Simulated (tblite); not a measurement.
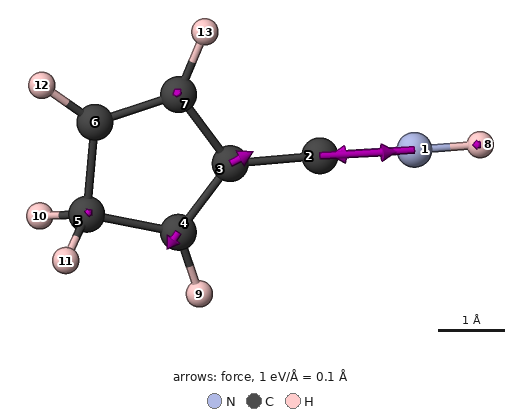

Starting geometry of C6H6N (charge +1) with the computed forces as purple arrows. A ball-and-stick model, seen from a free direction.

The calculation used GFN2-xTB geometry optimisation, gas phase (tblite). 

Q: What follows when this structure is relaxed?

A: It isn't relaxed: the largest force vector, on N1, is 13.28 eV/Å. The final displacements follow the starting forces only in part (cosine between the two patterns 0.54). Over 33 geometry steps the energy falls by 3.419 eV. The largest move after the best rigid fit is that of H8, 0.32 Å. By element the largest moves are H 0.32 Å, N 0.29 Å, C 0.09 Å. Some distances before and after: N1–C2 1.471 → 1.156 Å, C3–C4 1.331 → 1.375 Å, C2–C3 1.399 → 1.361 Å, C4–C5 1.496 → 1.469 Å. Bond angles that change, for instance: H10–C5–H11 109.4° → 104.2°, C4–C5–C6 102.1° → 104.2°, C6–C7–H13 126.4° → 128.4°.

Time and hardware: the GFN2-xTB geometry optimisation behind this (13 atoms in its input) took 0.16 s of wall time on one thread of Arm Neoverse V1, with a peak memory of 0.18 GiB. The host was shared, so the time is rough.
